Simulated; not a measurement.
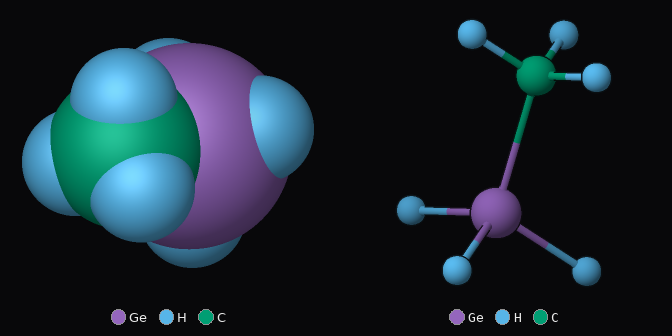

The same structure drawn twice, from different directions.

Computed geometry: PBE0-D4/def2-TZVP optimisation.

What does the picture show?

Formula CH6Ge. The point group is C3v. Coordination: 1 Ge tetrahedral; 1 C tetrahedral.

The parts below concern this one geometry. Atoms keep their numbers from picture to picture.

## Thermal motion

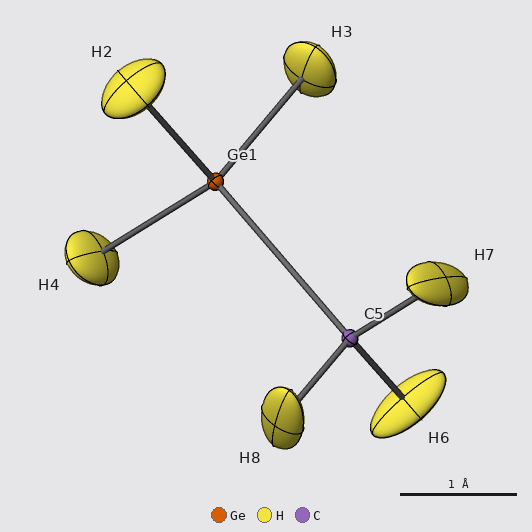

Displacement ellipsoids at the 50 % level, from the internal vibrations of the free molecule (harmonic, no overall translation or rotation; no half-axis is drawn under 0.075 Å). Vibrations computed with RKS PBE0-D4/def2-TZVP. Temperature: 298 K.

Give the displacement parameters, one line for each set of equivalent atoms.

```
      atom  U_eq (Å²)   rms amplitudes (Å)
       Ge1    0.00004  0.005, 0.005, 0.009
H2, H3, H4     0.0265  0.088, 0.167, 0.209
        C5    0.00089  0.020, 0.020, 0.043
H6, H7, H8     0.0309  0.073, 0.139, 0.261
```

## Electronic properties

Properties computed with CCSD(T)/CBS estimate, frozen core: MP2 correlation extrapolated from def2-TZVPP and def2-QZVPP, CCSD(T) minus MP2 from the smaller set.

**Give the T1 diagnostic at this level.**

0.010.

## Charges

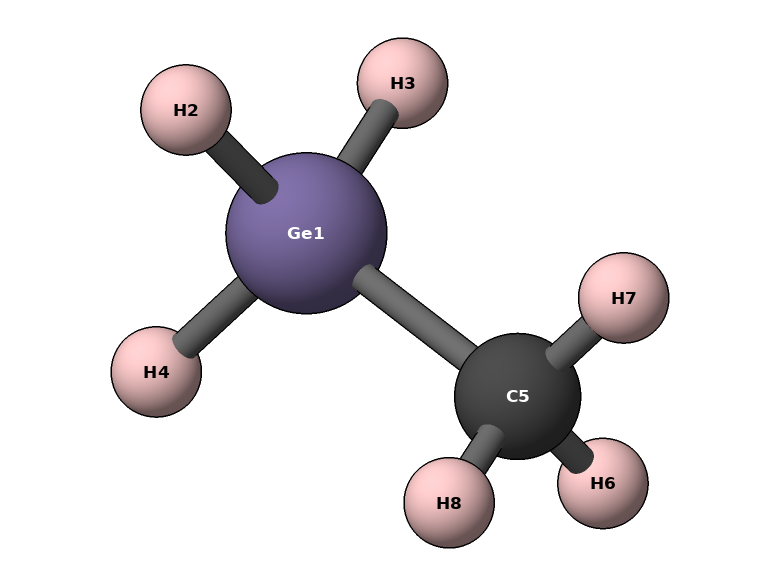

The questions are on Mulliken charges. Level of theory: RKS PBE0-D4/def2-TZVP.

Give the Mulliken charges atom by atom.

```
atom  value (e)
 Ge1       0.09
  H2      −0.01
  H3      −0.01
  H4      −0.01
  C5      −0.50
  H6       0.15
  H7       0.15
  H8       0.15
```

Mulliken values depend strongly on the basis set and can even reverse the polarity of a bond.

Wall time of the runs with 8 atoms in the input, where recorded: PBE0-D4/def2-TZVP relaxation, 3.5 s; PBE0-D4/def2-TZVP vibrational analysis, 25 s. They ran on 4 threads of Arm Neoverse V2. Launch command: `dft run in.yaml --threads 4 --pin off --events-out ev --progress --plain --max-ram 9574MiB`. Each time covers all that its run computed. The hosts were shared with other jobs. The program was a development build.
